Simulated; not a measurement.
Single-point calculation, with input and output: Pb

- system: Pb (Fm-3m, 1 atom in the cell)
- method: DFT, PBE, PAW with the program's default frozen-core files, scalar-relativistic, no spin polarisation

Its volume is 0.79 times that of the source entry. It belongs to a series of runs on one base structure; here: volume scaled by 0.789, to set the pressure. Figures and captions count atoms from 1; the log counts them from 0 in places.

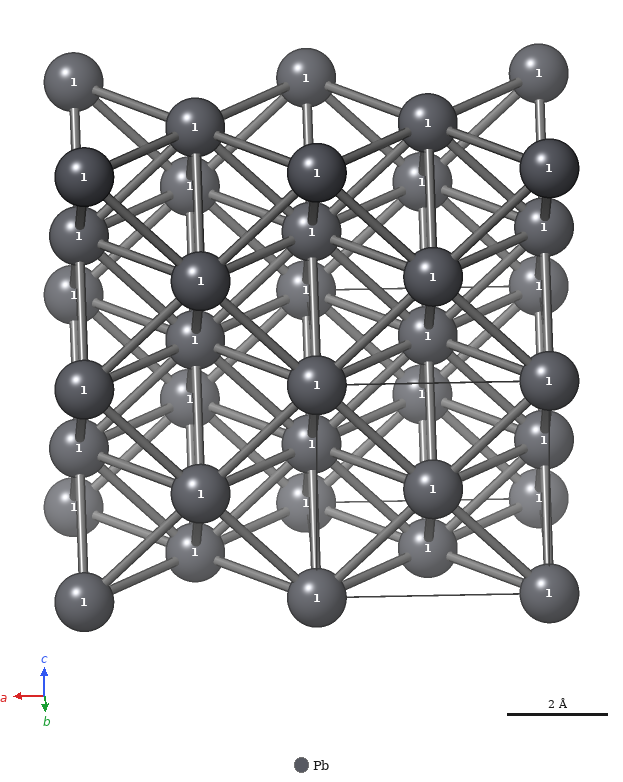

*The structure as given in the input (ball-and-stick view of the cell 4 times as large as that of the calculation, set on its symmetry axes, repeated 2 × 1 × 2, seen at an oblique angle; atoms are numbered from 1 in the order of the input). An atom can appear more than once, as a periodic image.*

Near neighbours in the periodic cell (some may lie outside the picture): Pb has 12 Pb at 3.29 Å.

### The input
```yaml
crystal:
  lattice:
    - [0.0, 2.3288321945, 2.3288321945]
    - [2.3288321945, 0.0, 2.3288321945]
    - [2.3288321945, 2.3288321945, 0.0]
  atoms:
    - { symbol: Pb, position: [0.0, 0.0, 0.0] }
kpoints:
  mp_grid: { grid: [14, 14, 14] }
scf:
  occupations: { method: fermi_dirac, width: 0.1 }
hamiltonian:
  xc: pbe
  pseudopotentials: { kind: paw }
output:
  forces: true
  stress: true
  eigenvalues: true
```

Hardware: 1 thread of Arm Neoverse V2, 112 GiB of memory available, shared host.

Launched with:
```bash
dft run input.yaml --threads 1 --pin off --max-ram 3584MiB --backend cpu --events-out ev --progress --plain --runs-dir out
```

### Output
```
Engine: dft, aarch64-unknown-linux-gnu
Pseudopotentials: kind: paw
Pseudopotential: Pb, paw, valence charge 14, recommended cutoff 420 eV (normal), Pb.paw
Functional definition: PBE
  parameter kappa = 0.804
  parameter beta = 0.06672455060314922
  exchange = pbe_x(kappa = kappa, mu = beta*pi^2/3)
  correlation = pbe_c(beta = beta)
Crystal: 1 atoms, lattice volume = 25.261 Å³
Basis set: ecut = 420 eV, 531 PW (Γ), exchange–correlation on 48×48×48 points (8 copies of the dense FFT grid, shifted against one another)
Bands: 11, of which v1, the nominal top of the filled ones, is band 7 counted from 1 (6 counted from 0)
Symmetry: 48 space group operations
Space group: Fm-3m (ITA 225), of the structure as read, at distance tolerance 2.9e-5 Å
k-points: 104 of 2744
Non-local potential: Pb, projectors of the file, l = 0: 2, l = 1: 2, l = 2: 2, l = 3: 2
PAW form: soft (Blöchl's): semilocal exchange-correlation on the pseudo side does not see the compensation charge
PAW one-centre angular grid: Pb, 590 points (default); XC on 64 Gauss nodes
Initial density: superposition of atomic densities (neutral atoms: chi_scale 0, normalization atom), corrected by the library's trained network
Initial wavefunctions: pseudopotential atomic-orbital guess
Functional: x = pbe(κ = 0.804, μ = 0.2195149727645171), c = pbe(β = 0.06672455060314922)
SCF iter   1: F=—  HF=-11906.146241 eV  |F-HF|=—  |Δ(HF+E_count)|=         —  Δρ=1.03e-3  dr2=1.81e-4  ethr=1.77e-3  ⟨swp⟩=5.8  Hψ=7799  notcnv=0
preconditioner: auto → none  [metal: Δε(μ)=0.033 eV  Ē_g=20.906 eV  σ=0.100 eV  W_gap=0.08  n_scr=8 (ndim 8)  ℏωp=27.6 eV  f_vac=0.000  D(μ)=0.50/eV (n_scr^D=0)  sad-step TF]
SCF iter   2: F=—  HF=-11906.145827 eV  |F-HF|=—  |Δ(HF+E_count)|=   4.14e-4  Δρ=8.19e-4  dr2=8.76e-5  ethr=1.29e-6  ⟨swp⟩=2.1  Hψ=2655  notcnv=0
SCF iter   3: F=—  HF=-11906.145832 eV  |F-HF|=—  |Δ(HF+E_count)|=   4.95e-6  Δρ=2.64e-4  dr2=2.24e-5  ethr=6.25e-7  ⟨swp⟩=2.4  Hψ=1931  notcnv=0
SCF iter   4: F=—  HF=-11906.145822 eV  |F-HF|=—  |Δ(HF+E_count)|=   1.01e-5  Δρ=8.90e-5  dr2=2.47e-6  ethr=1.60e-7  ⟨swp⟩=2.7  Hψ=1996  notcnv=0
iter 5 did not close the SCF: its close was put off for the readings that it lacked (scf_convergence_deferred on its scf_iter line)
SCF iter   5: F=-11906.145821 eV  HF=-11906.145821 eV  |F-HF|=4.62e-8  |Δ(HF+E_count)|=   9.70e-7  Δρ=1.19e-5  dr2=3.83e-8  ethr=1.76e-8  ⟨swp⟩=2.0  Hψ=1866  notcnv=0
SCF iter   6: F=-11906.145821 eV  HF=-11906.145821 eV  |F-HF|=1.00e-9  |Δ(HF+E_count)|=   2.27e-8  Δρ=1.68e-6  dr2=7.91e-10  ethr=2.74e-10  ⟨swp⟩=3.8  Hψ=5419  notcnv=0
SCF 1 converged in 6 iterations: F = -11906.145821 eV  dr2 = 7.91e-10
  greatest PAW one-centre occupation: 0.978 electrons in one spin orbital (limit 2), on the Pb atom at site 0 (counted from 0), in its partial waves of l = 2
```

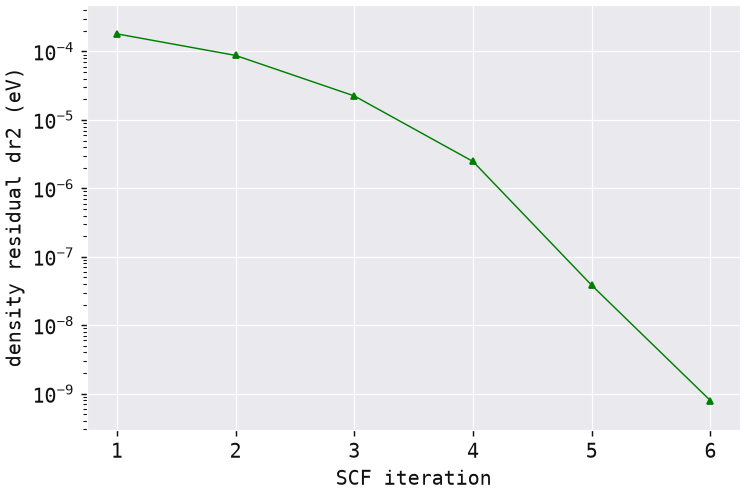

*Convergence of the self-consistent field: density residual dr2 against the SCF iteration.*

The residual falls at every step.

```
SCF converged after 6 iterations
Free energy (F): -11906.145821 eV
Harris-Foulkes:  -11906.145821 eV  (|F-HF|=1.00e-9)
Internal energy: -11906.130017 eV  (E = F + TS)
E sigma→0 (E₀):  -11906.137919 eV
Entropy (-TS):   -0.015804 eV (-15.804 meV/atom)
Fermi energy:    14.059233 eV
--- Per-component energies (eV) ---
  E_band       = 1.994212
  E_kinetic    = 292.509914
  E_local      = -891.725649  (includes V_loc(G=0)·N_el)
  E_nonlocal   = 349.743660
  E_hartree    = 360.676421
  E_xc         = -222.340516
  E_vxc        = -134.621970  (∫ρ·V_xc dr)
  E_paw        = -10405.886077  (= ΣΔE_a)
  E_vpaw       = -335.265717  (= ΣTr[D̂ρ^β])
  E_aug_tail   = 0.000059  (compensation charges beyond the density's cutoff)
  E_ewald      = -1389.107829
  E_smearing   = -0.015804  (= −TS)
  E_closure    = -0.000000  (closes the sum)
  Σ components = -11906.145821   (vs F -11906.145821, Δ=0.00e0)
--- Forces (eV/Å), atoms counted from 1 ---
  atom   1  Pb    -0.00000000     0.00000000     0.00000000
  max |Σ_I F_I| component: 1.77e-31 eV/Å
--- Stress (GPa, compression-positive) ---
       16.736774      -0.000000      -0.000000
       -0.000000      16.736774       0.000000
        0.000000      -0.000000      16.736774
  P = ⅓ Tr σ = 16.7368 GPa (167.368 kbar)
--- Band table (eV; the first three rows and the last of 104) ---
  k-point 0: bands = ["-3.3438", "-3.3438", "-3.3438", "-3.1023", "-3.1023", "0.7995", "22.8610", "22.8610", "22.8610", "23.7246", "27.6178"]
  k-point 1: bands = ["-3.3455", "-3.3315", "-3.3315", "-3.1037", "-3.1037", "0.9175", "21.4430", "22.7198", "22.7198", "23.6527", "27.8123"]
  k-point 2: bands = ["-3.3526", "-3.3033", "-3.3033", "-3.1006", "-3.1006", "1.2750", "18.8978", "22.3549", "22.3549", "23.6109", "27.6094"]
  k-point 103: bands = ["-3.3610", "-3.3498", "-3.1703", "-3.0235", "-2.8227", "7.6647", "11.6146", "12.8238", "14.1348", "25.5757", "25.9674"]
```

### Summary

| quantity | value |
| --- | --- |
| outcome | converged |
| space group (tolerance 0.01 Å) | Fm-3m (225) |
| electrons treated | 14 |
| free energy | −11906.1458 eV |
| Fermi energy | 14.059 eV |
| pressure | 16.74 GPa |
| largest force (length of the vector) | under 0.001 eV/Å |
| wall time | 1.7 s |
| peak memory | 0.29 GiB |

### Remarks

Spin–orbit coupling is left out, which matters for Pb. The cell is under a pressure of 16.7 GPa at this level, so it is not at its equilibrium volume.
